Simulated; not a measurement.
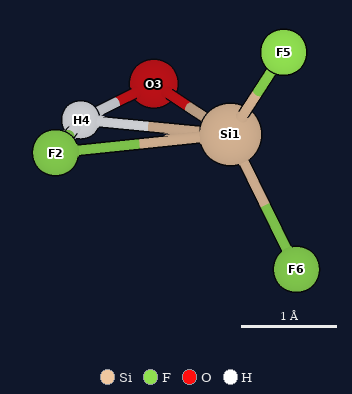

The structure as given in the input (ball-and-stick view, seen at a tilt; atoms are numbered from 1 in the order of the input). Bond lengths as drawn: F–H 0.82 Å, F–Si 1.58 to 1.86 Å, H–O 1.11 Å, H–Si 1.67 Å and O–Si 1.56 Å.

# Geometry relaxation of SiHOF3

- system: SiHOF3
- method: RKS PBE0-D4/def2-SVP

The input holds or restrains some coordinates. Figures and captions count atoms from 1; the log counts them from 0 in places.

### Input
```yaml
crystal:
  periodic: [false, false, false]
  atoms:
    - { symbol: Si, position_ang: [-0.368255, 0.235564, 0.236168] }
    - { symbol: F, position_ang: [1.160269, -0.667136, -0.318209] }
    - { symbol: O, position_ang: [-0.329552, -0.054598, -1.295812] }
    - { symbol: H, position_ang: [0.615457, -0.482862, -0.90129] }
    - { symbol: F, position_ang: [-1.122184, -0.622744, 1.334616] }
    - { symbol: F, position_ang: [0.044263, 1.591879, 0.94463] }
basis:
  gaussian: { orbitals: def2-SVP }
hamiltonian:
  xc: pbe0
  dispersion: d4
output:
  forces: true
relax:
  f_tol: 0.02
  max_steps: 50
  escape_saddle: false
  constraints: [{ distance: [1, 3] }, { distance: [2, 3] }]
scf:
  lower_state_search: "off"
```

Machine: 1 thread of Arm Neoverse V2, 24 GiB of memory available, shared host.

Launch command:
```bash
dft run input.yaml --threads 1 --pin off --max-ram 2560MiB --backend cpu --events-out ev --progress --plain --runs-dir out
```

### Log
```
The last accepted step is kept in [file] (removed where the run ends without a failure and the disk answers)
Engine: dft, aarch64-unknown-linux-gnu
Functional definition: PBE0
  parameter a = 0.25
  parameter kappa = 0.804
  parameter beta = 0.06672455060314922
  exchange = (1 - a)*pbe_x(kappa = kappa, mu = beta*pi^2/3) + a*exact_x
  correlation = pbe_c(beta = beta)
these checks for a lower state are left out or cut short: stability, starts, cluster_reference, orbital_swaps, neighbouring_geometries, increment
771 factors; integrals over basis functions are off by at most 4.1e-4 eV
mean field evaluation 1: about -18060.2355 eV, gradient 6.8e1 eV
mean field evaluation 2: about -18038.1671 eV, gradient 1.2e2 eV
mean field evaluation 4: about -18068.0080 eV, gradient 6.2e0 eV
mean field evaluation 8: about -18068.0718 eV, gradient 1.2e-1 eV
mean field evaluation 16: about -18068.0718 eV, gradient 9.0e-6 eV
mean field -18068.07179187 eV, -663.9893913723 hartree, gradient 9.0e-6 eV, S^2 0.000000; 0 other end points of the search recorded, 0 dependent functions left out
the calculation of the forces begins
reference -18068.07180970 eV, -663.9893920275 hartree; 25, 25 occupied and 54, 54 virtual orbitals, 771 factors
relax step   1: F+E_penalty+E_count = -18068.15172838 eV  Δ(F+E_penalty+E_count) = +0.000e0 eV  max|allowed force component| = 6.031e-1 eV/Å  Δτ_max = 0.0000 Å  (14 SCF iters, accepted)
  distance F 1 - H 3 held at 0.819000 Å   reaction = -2.2113e1 eV/Å
  distance O 2 - H 3 held at 1.110000 Å   reaction = -9.7184e0 eV/Å
these checks for a lower state are left out or cut short: stability, starts, cluster_reference, orbital_swaps, neighbouring_geometries, increment
771 factors; integrals over basis functions are off by at most 4.1e-4 eV
mean field -18068.08308756 eV, -663.9898064812 hartree, gradient 8.9e-7 eV, S^2 0.000000; 0 other end points of the search recorded, 0 dependent functions left out
the calculation of the forces begins
reference -18068.08310538 eV, -663.9898071361 hartree; 25, 25 occupied and 54, 54 virtual orbitals, 771 factors
relax step   2: F+E_penalty+E_count = -18068.16303661 eV  Δ(F+E_penalty+E_count) = -1.131e-2 eV  max|allowed force component| = 4.614e-1 eV/Å  Δτ_max = 0.0100 Å  (20 SCF iters, accepted)
  distance F 1 - H 3 held at 0.819000 Å   reaction = -2.1941e1 eV/Å
  distance O 2 - H 3 held at 1.110000 Å   reaction = -9.7765e0 eV/Å
these checks for a lower state are left out or cut short: stability, starts, cluster_reference, orbital_swaps, neighbouring_geometries, increment
771 factors; integrals over basis functions are off by at most 4.1e-4 eV
mean field -18068.10943330 eV, -663.9907746692 hartree, gradient 1.9e-6 eV, S^2 0.000000; 0 other end points of the search recorded, 0 dependent functions left out
the calculation of the forces begins
reference -18068.10945115 eV, -663.9907753254 hartree; 25, 25 occupied and 54, 54 virtual orbitals, 771 factors
relax step   3: F+E_penalty+E_count = -18068.18938676 eV  Δ(F+E_penalty+E_count) = -2.635e-2 eV  max|allowed force component| = 1.655e-1 eV/Å  Δτ_max = 0.0535 Å  (19 SCF iters, accepted)
  distance F 1 - H 3 held at 0.819000 Å   reaction = -2.1196e1 eV/Å
  distance O 2 - H 3 held at 1.110000 Å   reaction = -9.8716e0 eV/Å
these checks for a lower state are left out or cut short: stability, starts, cluster_reference, orbital_swaps, neighbouring_geometries, increment
771 factors; integrals over basis functions are off by at most 4.2e-4 eV
mean field evaluation 32: about -18068.0511 eV, gradient 3.4e0 eV
mean field -18068.08976686 eV, -663.9900519410 hartree, gradient 2.8e-6 eV, S^2 0.000000; 0 other end points of the search recorded, 0 dependent functions left out
the calculation of the forces begins
reference -18068.08978466 eV, -663.9900525952 hartree; 25, 25 occupied and 54, 54 virtual orbitals, 771 factors
relax step   4: F+E_penalty+E_count = -18068.16958148 eV  Δ(F+E_penalty+E_count) = +1.981e-2 eV  max|allowed force component| = 1.098e0 eV/Å  Δτ_max = 0.0359 Å  (20 SCF iters, rejected (line search))
  distance F 1 - H 3 held at 0.819000 Å   reaction = -2.0817e1 eV/Å
  distance O 2 - H 3 held at 1.110000 Å   reaction = -9.9460e0 eV/Å
these checks for a lower state are left out or cut short: stability, starts, cluster_reference, orbital_swaps, neighbouring_geometries, increment
771 factors; integrals over basis functions are off by at most 4.1e-4 eV
mean field -18068.11192945 eV, -663.9908664011 hartree, gradient 2.2e-6 eV, S^2 0.000000; 0 other end points of the search recorded, 0 dependent functions left out
the calculation of the forces begins
reference -18068.11194731 eV, -663.9908670574 hartree; 25, 25 occupied and 54, 54 virtual orbitals, 771 factors
relax step   5: F+E_penalty+E_count = -18068.19192044 eV  Δ(F+E_penalty+E_count) = -2.534e-3 eV  max|allowed force component| = 3.323e-2 eV/Å  Δτ_max = 0.0175 Å  (18 SCF iters, accepted)
  distance F 1 - H 3 held at 0.819000 Å   reaction = -2.0979e1 eV/Å
  distance O 2 - H 3 held at 1.110000 Å   reaction = -9.9149e0 eV/Å
these checks for a lower state are left out or cut short: stability, starts, cluster_reference, orbital_swaps, neighbouring_geometries, increment
771 factors; integrals over basis functions are off by at most 4.2e-4 eV
mean field -18068.11222252 eV, -663.9908771712 hartree, gradient 2.2e-6 eV, S^2 0.000000; 0 other end points of the search recorded, 0 dependent functions left out
the calculation of the forces begins
reference -18068.11224040 eV, -663.9908778284 hartree; 25, 25 occupied and 54, 54 virtual orbitals, 771 factors
relax step   6: F+E_penalty+E_count = -18068.19227681 eV  Δ(F+E_penalty+E_count) = -3.564e-4 eV  max|allowed force component| = 2.618e-2 eV/Å  Δτ_max = 0.0148 Å  (21 SCF iters, accepted)
  distance F 1 - H 3 held at 0.819000 Å   reaction = -2.0854e1 eV/Å
  distance O 2 - H 3 held at 1.110000 Å   reaction = -9.9208e0 eV/Å
these checks for a lower state are left out or cut short: stability, starts, cluster_reference, orbital_swaps, neighbouring_geometries, increment
771 factors; integrals over basis functions are off by at most 4.2e-4 eV
mean field -18068.11228905 eV, -663.9908796163 hartree, gradient 1.7e-6 eV, S^2 0.000000; 0 other end points of the search recorded, 0 dependent functions left out
the calculation of the forces begins
reference -18068.11230693 eV, -663.9908802733 hartree; 25, 25 occupied and 54, 54 virtual orbitals, 771 factors
relax step   7: F+E_penalty+E_count = -18068.19234853 eV  Δ(F+E_penalty+E_count) = -7.173e-5 eV  max|allowed force component| = 5.043e-3 eV/Å  Δτ_max = 0.0022 Å  (14 SCF iters, accepted)
  distance F 1 - H 3 held at 0.819000 Å   reaction = -2.0851e1 eV/Å
  distance O 2 - H 3 held at 1.110000 Å   reaction = -9.9275e0 eV/Å
```

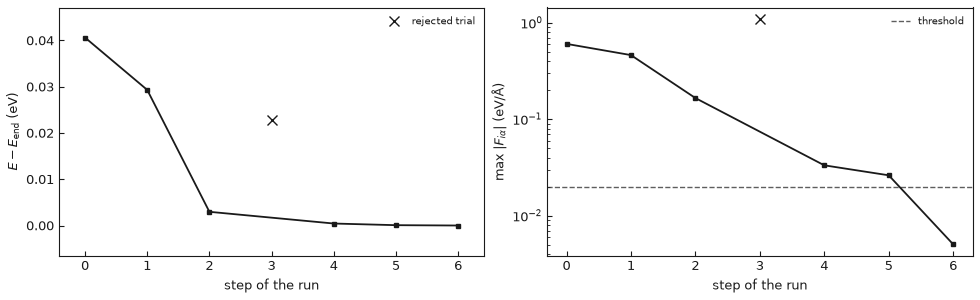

Progress of the restrained relaxation, step by step (the first geometry is step 0 here and step 1 in the log).

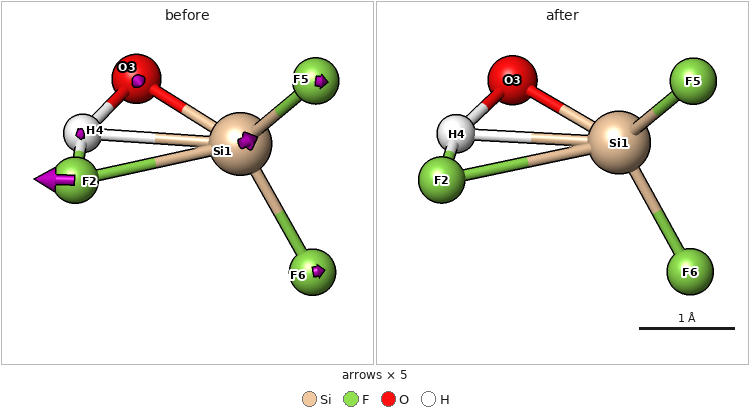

Before (left) and after (right) the restrained relaxation, at one scale (ball-and-stick view, seen at a tilt). The pink arrows give the displacements, magnified 5 times. F2 moves most after the best rigid fit: 0.089 Å. By element the largest moves are F 0.089 Å, Si 0.046 Å, O 0.027 Å, H 0.018 Å. Distances before and after: Si1–F2 1.860 → 1.987 Å, Si1–H4 1.667 → 1.718 Å, Si1–O3 1.560 → 1.544 Å. Among the angles that change: Si1–H4–F2 90.2° → 96.7°, Si1–F2–H4 63.7° → 59.2°, Si1–O3–H4 75.2° → 78.9°. After 6 geometry steps the energy has fallen by 0.041 eV. Largest force component: 0.6 eV/Å at the start, 0.005 eV/Å at the end. The line search rejected the trial step at point 3 (counted from 0) and went back. (Atoms are counted from 1 in the order of the input.)

```
Total energy: -18068.19236641 eV, -663.9938224049 hartree
Atom 0 at    -0.408854     0.257574     0.239735 Å, force    -0.002191     0.002230     0.005043 eV/Å
Atom 1 at     1.216676    -0.706815    -0.374844 Å, force    14.913829    -5.477199    13.502849 eV/Å
Atom 2 at    -0.321919    -0.054018    -1.269671 Å, force    -8.519922     3.913008    -3.261992 eV/Å
Atom 3 at     0.630825    -0.491642    -0.905164 Å, force    -6.393012     1.563076   -10.244514 eV/Å
Atom 4 at    -1.139347    -0.605554     1.349264 Å, force    -0.000024    -0.001802    -0.000405 eV/Å
Atom 5 at     0.022617     1.600557     0.960783 Å, force     0.001320     0.000687    -0.000982 eV/Å
Dipole moment:    -0.108976     0.116835     0.337549 e Å
Checks for a lower state left out: stability, starts, cluster_reference, orbital_swaps, neighbouring_geometries, increment
```

### Trajectory as extended XYZ (Å, eV, eV/Å), 7 frames, from step=1 to step=7
```
6
Properties=species:S:1:pos:R:3:forces:R:3 step=1 energy=-18068.15173
Si   -0.3683    0.2356    0.2362   -0.6031   0.2412  -0.4339
F     1.1603   -0.6671   -0.3182   15.2301  -5.3048  15.4285
O    -0.3296   -0.0546   -1.2958   -8.2844   3.8184  -3.0951
H     0.6155   -0.4829   -0.9013   -6.4247   1.2691 -12.0096
F    -1.1222   -0.6227    1.3346    0.0521   0.0091   0.0514
F     0.0443    1.5919    0.9446    0.0300  -0.0329   0.0588
6
Properties=species:S:1:pos:R:3:forces:R:3 step=2 energy=-18068.16304
Si   -0.3768    0.2394    0.2326   -0.4614   0.2019  -0.2336
F     1.1646   -0.6698   -0.3205   15.1186  -5.2827  15.2207
O    -0.3288   -0.0547   -1.2943   -8.3194   3.8118  -3.2372
H     0.6160   -0.4827   -0.8991   -6.3625   1.2703 -11.8164
F    -1.1202   -0.6224    1.3355    0.0224   0.0185   0.0299
F     0.0453    1.5904    0.9459    0.0022  -0.0198   0.0366
6
Properties=species:S:1:pos:R:3:forces:R:3 step=3 energy=-18068.18939
Si   -0.3992    0.2517    0.2355   -0.0867   0.0165  -0.1655
F     1.1985   -0.6936   -0.3543   14.9310  -5.3836  14.0855
O    -0.3247   -0.0543   -1.2798   -8.4382   3.8714  -3.2538
H     0.6244   -0.4875   -0.9008   -6.3826   1.4633 -10.7793
F    -1.1295   -0.6091    1.3437   -0.0539  -0.0638   0.0707
F     0.0304    1.5930    0.9559    0.0304   0.0962   0.0425
6
Properties=species:S:1:pos:R:3:forces:R:3 step=4 energy=-18068.16958 accepted=F
Si   -0.4080    0.2561    0.2338   -0.1784   0.2878   1.0978
F     1.2193   -0.7090   -0.3793   14.8811  -5.4652  13.4736
O    -0.3198   -0.0560   -1.2742   -8.5217   3.9050  -3.3130
H     0.6327   -0.4933   -0.9087   -6.3602   1.5508 -10.2166
F    -1.1512   -0.6174    1.3612    0.4340   0.5148  -0.6359
F     0.0270    1.6196    0.9673   -0.2548  -0.7932  -0.4059
6
Properties=species:S:1:pos:R:3:forces:R:3 step=5 energy=-18068.19192
Si   -0.4059    0.2555    0.2366   -0.0302   0.0218   0.0332
F     1.2092   -0.7013   -0.3659   14.9044  -5.4321  13.7310
O    -0.3231   -0.0542   -1.2741   -8.4861   3.8872  -3.3075
H     0.6280   -0.4897   -0.9028   -6.3755   1.5167 -10.4560
F    -1.1348   -0.6075    1.3472   -0.0124  -0.0084   0.0016
F     0.0265    1.5973    0.9590   -0.0002   0.0149  -0.0025
6
Properties=species:S:1:pos:R:3:forces:R:3 step=6 energy=-18068.19228
Si   -0.4073    0.2570    0.2412   -0.0262   0.0120  -0.0102
F     1.2176   -0.7076   -0.3762   14.9349  -5.4927  13.4788
O    -0.3222   -0.0536   -1.2683   -8.5113   3.9096  -3.2553
H     0.6309   -0.4917   -0.9053   -6.4148   1.5763 -10.2351
F    -1.1409   -0.6059    1.3487    0.0096  -0.0008   0.0106
F     0.0219    1.6018    0.9600    0.0077  -0.0045   0.0112
6
Properties=species:S:1:pos:R:3:forces:R:3 step=7 energy=-18068.19235
Si   -0.4089    0.2576    0.2397   -0.0022   0.0022   0.0050
F     1.2167   -0.7068   -0.3748   14.9138  -5.4772  13.5028
O    -0.3219   -0.0540   -1.2697   -8.5199   3.9130  -3.2620
H     0.6308   -0.4916   -0.9052   -6.3930   1.5631 -10.2445
F    -1.1393   -0.6056    1.3493    0.0000  -0.0018  -0.0004
F     0.0226    1.6006    0.9608    0.0013   0.0007  -0.0010
```

### Results in brief

- outcome: converged under the restraints of the input
- total energy: −18068.1924 eV
- mean-field energy: −18068.1123 eV
- largest force (length of the vector) at the end, held atoms and coordinates included: 20.851 eV/Å
- wall time: 12 s
- peak memory: 0.13 GiB
